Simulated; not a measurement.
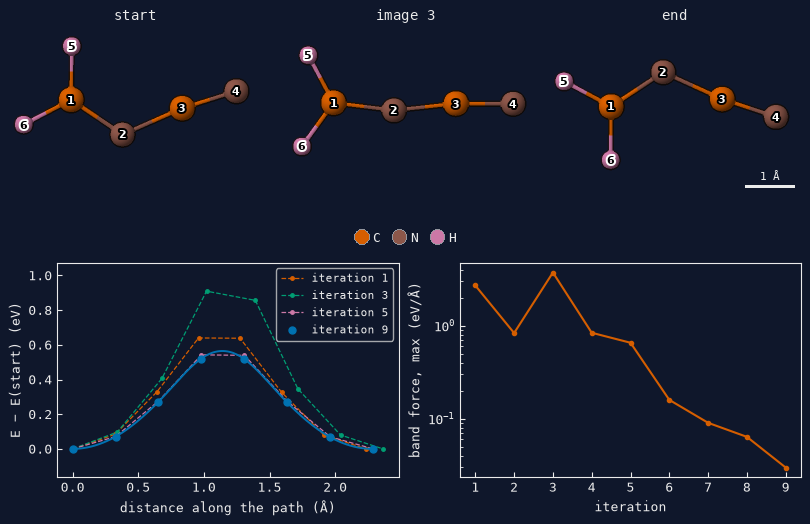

NEB run on C2H2N2. Images are numbered from 0 (start) to 7 (end). The plot follows the band through its iterations. The picture is a ball-and-stick view, seen face on.

Theory: RKS B3LYP/def2-SVP.

Input file:
```yaml
crystal:
  periodic: [false, false, false]
  atoms:
    - { symbol: C, position_ang: [-0.379476, 0.860832, -0.192845] }
    - { symbol: "N", position_ang: [-0.538237, -0.405414, -0.196322] }
    - { symbol: C, position_ang: [0.415748, -1.242046, 0.224852] }
    - { symbol: "N", position_ang: [1.164992, -2.066539, 0.566452] }
    - { symbol: H, position_ang: [0.542357, 1.362778, 0.147563] }
    - { symbol: H, position_ang: [-1.205384, 1.490389, -0.54969] }
basis:
  gaussian: { orbitals: def2-SVP }
hamiltonian:
  xc: b3lyp
neb:
  order_check: false
  images: 6
  f_tol: 0.03
  max_iterations: 60
  initial_path: idpp
  climbing: false
  final_atoms:
    - { symbol: C, position_ang: [-0.21835879, 0.92522514, -0.13301921] }
    - { symbol: "N", position_ang: [0.65294237, 0.07533511, 0.25046814] }
    - { symbol: C, position_ang: [0.4174493, -1.2407183, 0.22695279] }
    - { symbol: "N", position_ang: [0.32748192, -2.40217867, 0.25218693] }
    - { symbol: H, position_ang: [0.03913149, 1.99123742, -0.08810348] }
    - { symbol: H, position_ang: [-1.21864629, 0.6510993, -0.50847516] }
```

Command:
```bash
dft run input.yaml --threads 1 --pin off --max-ram 2048MiB --backend cpu --events-out ev --progress --plain --runs-dir out
```

**How did the profile develop, and is the result final?**

The run is converged, with reservations. The band converged in 9 iterations. The largest component of the band force went from 2.7 to 0.03 eV/Å. No image climbed, so unless symmetry puts the highest image on the saddle point, the true maximum along this path can be higher. The first iteration put the highest image at 0.64 eV. The two ends have the same energy, and the highest point, image 3, lies 0.52 eV above the start. Images 3 and 4 are nearly level, so the maximum lies between them.

Timing: the B3LYP/def2-SVP path search behind this (6 atoms in its input) needed 1.9 min (wall time) on one thread of Intel Xeon at 2.7 GHz, with a peak memory of 0.13 GiB. The host was shared with other jobs. The program was a development build.
